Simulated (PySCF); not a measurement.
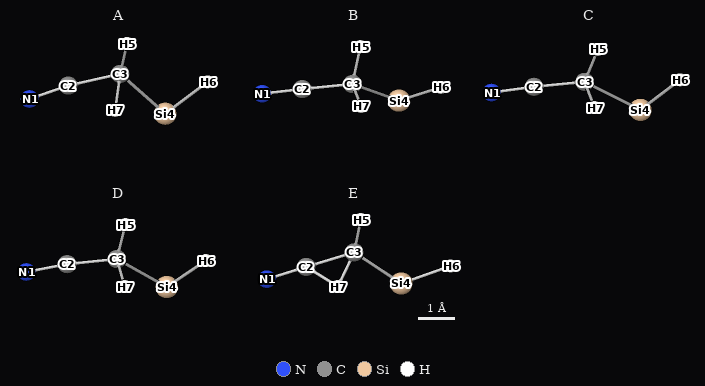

5 geometries from one relaxation of C$_{2}$H$_{3}$NSi, in shuffled order. The picture is a ball-and-stick view, seen at a tilt.

It is one of the separated reactants of a reaction.

Computed with RKS PBE-D4/def2-SVP, density fitting in PySCF. 

**Order the frames from highest to lowest energy.**

E, A, C, D, B. They are steps 0, 3, 5, 11, 28, at +459.2 kJ/mol, +88.1 kJ/mol, +78.8 kJ/mol, +10.1 kJ/mol relative to the last. After 28 geometry steps the energy has fallen by 459.2 kJ/mol. The largest move after the best rigid fit is that of H7, 1.13 Å. By element the largest moves are H 1.13 Å, Si 0.62 Å, N 0.43 Å, C 0.30 Å. Some distances before and after: C2–H7 1.058 → 2.117 Å, Si4–H7 1.924 → 2.517 Å, C3–Si4 1.713 → 1.957 Å, Si4–H6 1.475 → 1.552 Å. Bonds break, among them: C2–H7 (1.06 → 2.12 Å). Bond angles that change, for instance: C2–C3–H7 48.4° → 110.6°, H5–C3–H7 142.7° → 104.6°, C3–Si4–H6 120.3° → 90.5°. Cost: 2.7 min on 2 threads of Oxide Virtual Turin-like, with other jobs on the host.
